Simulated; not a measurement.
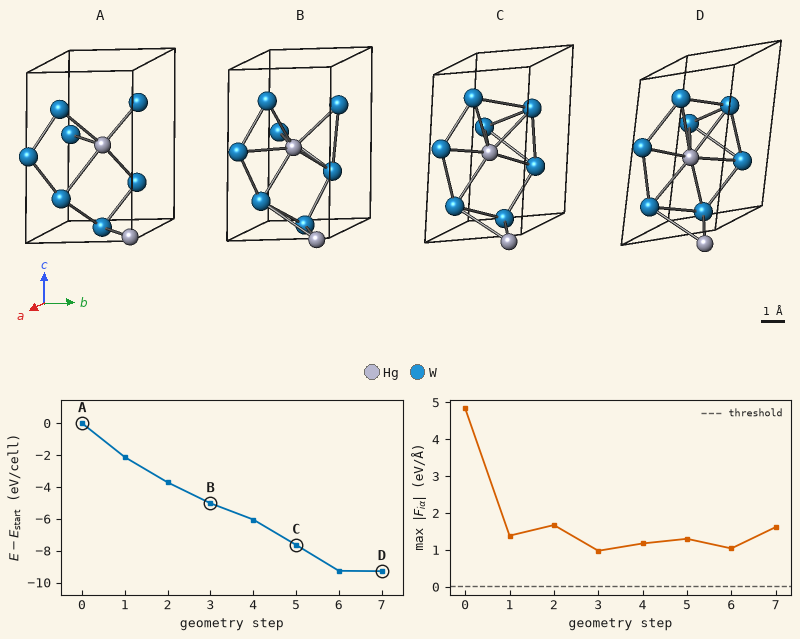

Frames of a relaxation of crystalline HgW3 (a generated structure, set up in P1) (coarse preliminary run), marked on the history of the run. A ball-and-stick model of the cell of the calculation, seen slightly off an axis.

Level of theory: DFT PBE, scalar-relativistic, plane waves, PAW. Settings: plane-wave cutoff 420 eV; k-point mesh 6 × 6 × 4; occupations gaussian; smearing width 0.2 eV; no spin polarisation; cell and atoms relaxed; force threshold 0.025 eV/Å; at most 60 steps.

> What happens along the run?

The run was cut off at its time limit before the relaxation converged, so the last structure is only a point on the way. A W atom moves most relative to the cell: 0.95 Å along [−2 1 1]. Largest moves by element: W 0.95 Å, Hg 0.90 Å. The volume changes by −15.5 %, with a 4.721 → 4.945 Å (+4.7 %), b 4.619 → 4.140 Å (−10.4 %), c 7.588 → 7.462 Å (−1.7 %), α 87.6° → 74.6°, β 90.8° → 92.3°, γ 109.5° → 116.1°. Among the contacts that change: Hg–W 4.130 → 2.680 Å, Hg–W 4.171 → 2.726 Å, Hg–W 4.078 → 2.839 Å, Hg–W 3.905 → 2.730 Å. New bonds form, among them: Hg–W (3.54 → 2.84 Å), Hg–W (3.59 → 2.88 Å), Hg–W (3.63 → 2.94 Å), Hg–W (3.71 → 2.85 Å). Bond angles that change, for instance: W–Hg–W 177.3° → 112.4°, Hg–W–Hg 177.3° → 112.4°, W–Hg–W 172.5° → 116.5°. The space group stays P1 (No. 1). Over 7 geometry steps the energy falls by 9.281 eV per cell of the calculation. The largest force component goes from 4.8 to 1.6 eV/Å. The pressure goes from 9.19 to 8.24 GPa. From step 0 to 3: a Hg atom moves most (0.54 Å), volume −3.5 %, energy −5.021 eV per cell of the calculation. From step 3 to 5: a W atom moves most (0.37 Å), volume −7.7 %, energy −2.610 eV per cell of the calculation. From step 5 to 7: a W atom moves most (0.36 Å), volume −5.1 %, energy −1.650 eV per cell of the calculation.

Time and hardware: the PBE cell relaxation behind this (8 atoms in its input) was stopped at its time limit after 9.6 min of wall time on one thread of AMD EPYC 7B13 (Zen 3), with a peak memory of 0.91 GiB. Launch command: `dft run input.yaml --threads 1 --pin off --max-ram 2560MiB --backend cpu --events-out ev --progress --plain --runs-dir out`. The host was shared, so the time is rough. The program was a development build.
